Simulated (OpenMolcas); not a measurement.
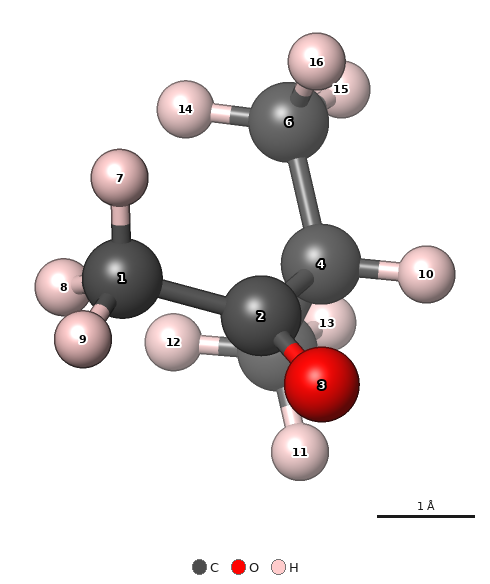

The structure (ball-and-stick view, seen at a tilt; atoms are numbered from 1 in the order of the input).

Single-point calculation of C5H10O (charge +1) (part 1 of 2)

- system: C5H10O, charge +1, multiplicity 2
- method: CASPT2/ANO-RCC-VDZ, DKH2 (OpenMolcas 26.06)

The geometry is that of the parent species in another charge or spin state. The geometry comes from this level: GFN2-xTB.

## The input
```
* C5H10O CASPT2
>>> EXPORT MOLCAS_PRINT=2

&GATEWAY
 Coord
 16
 angstrom
 C       -0.641400      -1.174370       1.312420
 C        0.642080      -0.470550       0.955270
 O        1.675370      -0.686750       1.537590
 C        0.580300       0.517820      -0.200140
 C        0.656640      -0.269570      -1.512890
 C       -0.656860       1.411400      -0.169490
 H       -1.286930      -0.479480       1.846740
 H       -1.163670      -1.512170       0.421950
 H       -0.427480      -2.020340       1.960510
 H        1.476970       1.142770      -0.125940
 H        1.534430      -0.911680      -1.521010
 H       -0.227850      -0.888360      -1.647130
 H        0.723450       0.418070      -2.352900
 H       -1.565790       0.833780      -0.317020
 H       -0.592820       2.149090      -0.966340
 H       -0.726440       1.940360       0.778370
 Basis
 ANO-RCC-VDZ
 Group
 NoSym
 RICD

&SEWARD

&RASSCF
 FileOrb
 $CurrDir/step2.RasOrb
 Spin
 2
 Nactel
 5 0 0
 Inactive
 21
 Ras2
 6
 OrbListing
 Nothing
 OrbAppear
 Compact

&CASPT2
 Imaginary
 0.2
```

Run on 1 thread of Arm Neoverse V1, 24 GiB of memory available, shared host.

Launched with:
```bash
export MOLCAS_MEM=1860
pymolcas step4.inp > step4.log
```

## The program's output
```
--- Start Module: gateway ---

                                              &GATEWAY

                       available to each process: 1.9 GB of memory, 1 thread

++    Symmetry information:
      ---------------------

                    Character Table for C1

                             E
                    a        1  x, y, xy, Rz, z, xz, Ry, yz, Rx, I
--

++    Basis set information:
      ----------------------

      Basis set label: C.ANO-RCC...3S2P.

      Electronic valence basis set:
      ------------------
      Associated Effective Charge   6.000000 au
      Associated Actual Charge      6.000000 au
      Nuclear Model: Point charge

      Shell  nPrim  nBasis  Cartesian Spherical Contaminant
         s      14       3        X
         p       9       2        X

      Basis set label: O.ANO-RCC...3S2P.

      Electronic valence basis set:
      ------------------
      Associated Effective Charge   8.000000 au
      Associated Actual Charge      8.000000 au
      Nuclear Model: Point charge

      Shell  nPrim  nBasis  Cartesian Spherical Contaminant
         s      14       3        X
         p       9       2        X

      Basis set label: C.ANO-RCC...3S2P.

      Electronic valence basis set:
      ------------------
      Associated Effective Charge   6.000000 au
      Associated Actual Charge      6.000000 au
      Nuclear Model: Point charge

      Shell  nPrim  nBasis  Cartesian Spherical Contaminant
         s      14       3        X
         p       9       2        X

      Basis set label: H.ANO-RCC...2S.

      Electronic valence basis set:
      ------------------
      Associated Effective Charge   1.000000 au
      Associated Actual Charge      1.000000 au
      Nuclear Model: Point charge

      Shell  nPrim  nBasis  Cartesian Spherical Contaminant
         s       8       2        X
--

++    Molecular structure info:
      -------------------------

                    ************************************************
                    **** Cartesian Coordinates / bohr, angstrom ****
                    ************************************************

     Center  Label                x              y              z                     x              y              z
        1      C1              -1.212070      -2.219238       2.480114             -0.641400      -1.174370       1.312420
        2      C2               1.213355      -0.889211       1.805199              0.642080      -0.470550       0.955270
        3      O3               3.165990      -1.297769       2.905624              1.675370      -0.686750       1.537590
        4      C4               1.096608       0.978538      -0.378210              0.580300       0.517820      -0.200140
        5      C5               1.240870      -0.509413      -2.858948              0.656640      -0.269570      -1.512890
        6      C6              -1.241286       2.667159      -0.320290             -0.656860       1.411400      -0.169490
        7      H7              -2.431945      -0.906086       3.489833             -1.286930      -0.479480       1.846740
        8      H8              -2.199018      -2.857587       0.797370             -1.163670      -1.512170       0.421950
        9      H9              -0.807820      -3.817889       3.704827             -0.427480      -2.020340       1.960510
       10      H10              2.791069       2.159522      -0.237992              1.476970       1.142770      -0.125940
       11      H11              2.899652      -1.722826      -2.874292              1.534430      -0.911680      -1.521010
       12      H12             -0.430574      -1.678757      -3.112625             -0.227850      -0.888360      -1.647130
       13      H13              1.367122       0.790038      -4.446337              0.723450       0.418070      -2.352900
       14      H14             -2.958914       1.575616      -0.599081             -1.565790       0.833780      -0.317020
       15      H15             -1.120267       4.061192      -1.826118             -0.592820       2.149090      -0.966340
       16      H16             -1.372773       3.666749       1.470906             -0.726440       1.940360       0.778370

                    *************************************************
                    **** InterNuclear Distances / bohr, angstrom ****
                    *************************************************

     Atom centers         bohr        angstrom
    8 H8        1 C1      2.052604        1.086191
    9 H9        1 C1      2.054027        1.086944
   14 H14       6 C6      2.054128        1.086998
   11 H11       5 C5      2.055277        1.087606
   13 H13       5 C5      2.055314        1.087625
   16 H16       6 C6      2.055444        1.087694
   12 H12       5 C5      2.055588        1.087770
   15 H15       6 C6
    7 H7        1 C1      2.057181        1.088613
   10 H10       4 C4      2.070165        1.095484
    3 O3        2 C2      2.278298        1.205623
    2 C2        1 C1      2.847310        1.506731
    4 C4        2 C2      2.875654        1.521731
    6 C6        4 C4      2.884535        1.526430
    5 C5        4 C4      2.896355        1.532685
   15 H15      14 H14     3.326309        1.760207
   16 H16      15 H15     3.330122        1.762225
   13 H13      12 H12     3.332484        1.763475
    8 H8        7 H7      3.333462        1.763992
   13 H13      11 H11     3.336833        1.765776
   12 H12      11 H11     3.339035        1.766941
    9 H9        7 H7      3.341048        1.768007
   16 H16      14 H14     3.342683        1.768872
    9 H9        8 H8      3.363171        1.779713
   10 H10       2 C2      3.994819        2.113967
    7 H7        2 C2      4.015781        2.125060
    9 H9        2 C2      4.033720        2.134553
   10 H10       5 C5      4.049166        2.142726
   15 H15       4 C4      4.063709        2.150422
   10 H10       6 C6      4.065015        2.151113
    8 H8        2 C2      4.066265        2.151775
   13 H13       4 C4      4.081466        2.159819
   16 H16       4 C4      4.091888        2.165334
   11 H11       4 C4      4.096189        2.167610
   14 H14       4 C4      4.105185        2.172371
   12 H12       4 C4      4.107375        2.173529
   12 H12       8 H8      4.450291        2.354993
    3 O3        1 C1      4.494172        2.378213
    4 C4        3 O3      4.499720        2.381149
   15 H15      10 H10     4.630015        2.450099
   13 H13      10 H10     4.649008        2.460149
    5 C5        2 C2      4.679665        2.476372
   10 H10       3 O3      4.687830        2.480693
   11 H11      10 H10     4.694091        2.484006
   14 H14       8 H8      4.709650        2.492240
   16 H16      10 H10     4.746540        2.511761
    6 C6        5 C5      4.764084        2.521045
    9 H9        3 O3      4.772934        2.525728
   14 H14       7 H7      4.812043        2.546423
    6 C6        2 C2      4.815676        2.548346
   14 H14      12 H12     4.827147        2.554416
    4 C4        1 C1      4.870912        2.577576
   15 H15      13 H13     4.873715        2.579059
   11 H11       2 C2      5.043426        2.668866
   16 H16       7 H7      5.109670        2.703921
   14 H14       1 C1      5.189780        2.746314
    8 H8        4 C4      5.192205        2.747597
   14 H14       5 C5      5.205049        2.754393
   12 H12       6 C6      5.228898        2.767014
   13 H13       6 C6      5.229880        2.767533
   12 H12       2 C2      5.245081        2.775577
   15 H15       5 C5      5.247107        2.776650
   16 H16       2 C2      5.249436        2.777882
    7 H7        6 C6      5.357498        2.835066
   14 H14       2 C2      5.409599        2.862637
    8 H8        5 C5      5.542148        2.932778
    7 H7        4 C4      5.564553        2.944635
    6 C6        1 C1      5.632051        2.980353
    7 H7        3 O3      5.641950        2.985591
--

            Nuclear Potential Energy            246.17287648 au

--- Stop Module: gateway /rc=_RC_ALL_IS_WELL_ ---

--- Start Module: seward ---

                                              &SEWARD

                       available to each process: 1.9 GB of memory, 1 thread

               SEWARD will generate:
                  Multipole Moment integrals up to order  2
                  Kinetic Energy integrals
                  Nuclear Attraction integrals (point charge)
                  One-Electron Hamiltonian integrals
                  Velocity integrals
                  Relativistic Douglas-Kroll-Hess integrals:
                    - Parametrization         : EXP
                    - DKH order of Hamiltonian: 2
                    - DKH order of Properties : 0
                         - multipole moment operators
                         - electric potential operators
                         - contact operators
                  Orbital angular momentum around (  0.6914  -0.2224   0.5989 )
                  Velocity quadrupole around (  0.6914  -0.2224   0.5989 )
                  Atomic mean-field integrals
                  RI decomposed two-electron repulsion integrals stored Cholesky style
                   - acCD auxiliary basis
                   - CD Threshold:   1.00E-04

                   Integrals are discarded if absolute value <: 1.00E-14
                   Integral cutoff threshold is set to       <: 1.00E-16

            Nuclear Potential Energy            246.17287648 au

      Basis set specifications :
      Symmetry species         a
      Basis functions           74

--- Stop Module: seward /rc=_RC_ALL_IS_WELL_ ---
--- Module seward spent 1 second ---

--- Start Module: rasscf ---

                                              &RASSCF

                       available to each process: 1.9 GB of memory, 1 thread

      Header of the ONEINT file:
      --------------------------

      OrdInt status: non-squared

      Cartesian coordinates in angstrom:
      -----------------------------------------------------
      No.  Label        X            Y            Z
      -----------------------------------------------------
       1   C1        -0.64140000  -1.17437000   1.31242000
       2   C2         0.64208000  -0.47055000   0.95527000
       3   O3         1.67537000  -0.68675000   1.53759000
       4   C4         0.58030000   0.51782000  -0.20014000
       5   C5         0.65664000  -0.26957000  -1.51289000
       6   C6        -0.65686000   1.41140000  -0.16949000
       7   H7        -1.28693000  -0.47948000   1.84674000
       8   H8        -1.16367000  -1.51217000   0.42195000
       9   H9        -0.42748000  -2.02034000   1.96051000
      10   H10        1.47697000   1.14277000  -0.12594000
      11   H11        1.53443000  -0.91168000  -1.52101000
      12   H12       -0.22785000  -0.88836000  -1.64713000
      13   H13        0.72345000   0.41807000  -2.35290000
      14   H14       -1.56579000   0.83378000  -0.31702000
      15   H15       -0.59282000   2.14909000  -0.96634000
      16   H16       -0.72644000   1.94036000   0.77837000
      -----------------------------------------------------
      Nuclear repulsion energy =  246.17287648

++    Wave function specifications:
      -----------------------------

      Number of closed shell electrons          42
      Number of electrons in active shells       5
      Max number of holes in RAS1 space          0
      Max nr of electrons in RAS3 space          0
      Number of inactive orbitals               21
      Number of active orbitals                  6
      Number of secondary orbitals              47
      Spin quantum number                      0.5
      State symmetry                             1
--

++    Orbital specifications:
      -----------------------

      Symmetry species                           1
                                                 a
      Frozen orbitals                            0
      Inactive orbitals                         21
      Active orbitals                            6
      RAS1 orbitals                              0
      RAS2 orbitals                              6
      RAS3 orbitals                              0
      Secondary orbitals                        47
      Deleted orbitals                           0
      Number of basis functions                 74
--

++    CI expansion specifications:
      ----------------------------

      Number of CSFs                           210
      Number of determinants                   300
      Number of root(s) required                 1
      Root chosen for geometry opt.              1
      CI root used                               1

      highest root included in the CI            1
      max. size of the explicit Hamiltonian    200
--

++    Optimization specifications:
      ----------------------------

      RASSCF algorithm: LK RI/DF
      Maximum number of macro iterations       200
      Maximum number of SX iterations          100
      Threshold for RASSCF energy            1.000E-08
      Threshold for max MO rotation          1.000E-01
      Threshold for max BLB element          1.000E-04
      Level shift parameter                  5.000E-01
      Make Quasi-Newton update
--

      The MO-coefficients are taken from the file:
      step2.RasOrb
      Title: RASSCF average (pseudo-natural) orbitals

      Total molecular charge    1.00

      ************************************************************************************************************************
      *                                            Wave function control section                                             *
      ************************************************************************************************************************

                                         RASSCF iterations: Energy and convergence statistics
                                         ----------------------------------------------------
```

The OpenMolcas run behind this (16 atoms in its input) took 11 s on one thread of Arm Neoverse V1. The machine was shared, so the time is rough.
